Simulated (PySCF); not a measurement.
**Atomic calculation for F²⁺**

F²⁺, configuration 1s2 2s2 2p2 3s1, multiplicity 4. Computed at this level: unrestricted PBE0, dyall-av2z, non-relativistic, point nucleus (PySCF).

Input:
```python
from pyscf import gto, scf, dft, mp, cc
import basis_set_exchange as bse
mol = gto.M(atom="F 0 0 0", charge=2, spin=3, symmetry="D2h",
            basis=gto.basis.parse(bse.get_basis("dyall-av2z", elements=["F"], fmt="nwchem")))
mf = dft.UKS(mol, xc="PBE0")
mf.irrep_nelec = {'Ag': (3, 2), 'B1u': (1, 0), 'B2u': (1, 0)}
mf.kernel()
```

The script is an equivalent of what the driver set up; the driver started from orbitals of its own, so the log can be shorter than this script's would be, and it computed the properties (radii, ⟨L²⟩, response) afterwards. It held the occupations shell by shell, which the script's counts by irreducible representation don't always enforce.

The program's output (extracts):
```
damping factor = 0
level_shift factor = 0
DIIS = <class 'pyscf.scf.diis.CDIIS'>
diis_start_cycle = 1
diis_space = 10
diis_damp = 0
SCF conv_tol = 1e-09
SCF conv_tol_grad = None
number electrons alpha = 5  beta = 2
XC functionals = PBE0
    C. Adamo and V. Barone.,  J. Chem. Phys. 110, 6158 (1999)
    M. Ernzerhof and G. E. Scuseria.,  J. Chem. Phys. 110, 5029 (1999)
cycle= 1 E= -96.2910822767162  delta_E= -0.00411  |g|= 0.0115  |ddm|= 0.0883
cycle= 2 E= -96.2911189423411  delta_E= -3.67e-05  |g|= 0.00128  |ddm|= 0.016
cycle= 3 E= -96.2911196854352  delta_E= -7.43e-07  |g|= 0.00011  |ddm|= 0.00312
cycle= 4 E= -96.2911196935206  delta_E= -8.09e-09  |g|= 2.21e-05  |ddm|= 0.000214
cycle= 5 E= -96.291119693859  delta_E= -3.38e-10  |g|= 3.35e-06  |ddm|= 4.4e-05
converged SCF energy = -96.291119693859  <S^2> = 3.7510834  2S+1 = 4.0005417
```

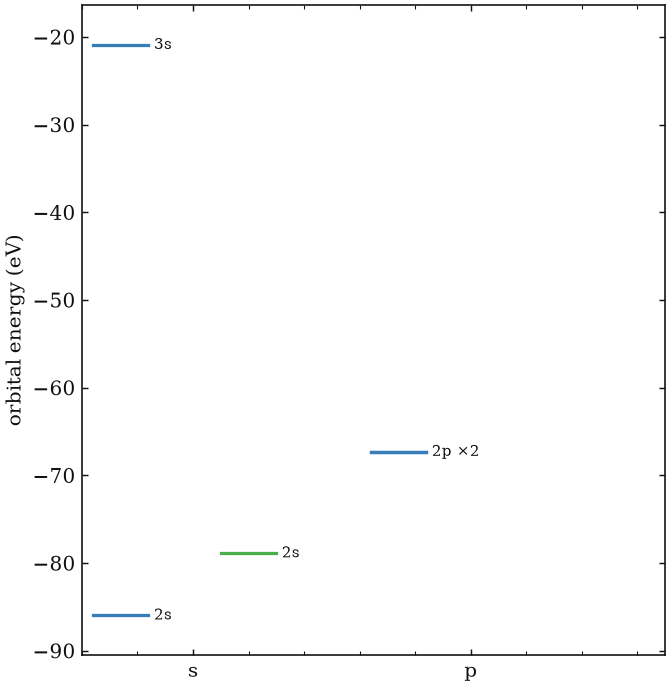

Orbital energies of the mean field, from the top down to −86.0 eV, by angular momentum, α spin at the left of each column and β at the right; ×n counts the orbitals under one label. Empty levels that the record names by l alone aren't drawn. The highest filled orbital is 3s α at −20.9 eV, the lowest empty one p α at −59.9 eV.

Summary:

| quantity | value |
| --- | --- |
| outcome | converged |
| total energy | −96.291120 hartree |
| kinetic energy | 96.118593 hartree |
| ⟨S²⟩ | 3.751 |
| ⟨L²⟩ | 2.00 |
| SCF iterations | 5 |
| hardware | 1 CPU thread, shared host |

Remarks:

The driver held the occupations shell by shell, and empty p levels lie below the filled 3s. This is not the ground configuration of the species.
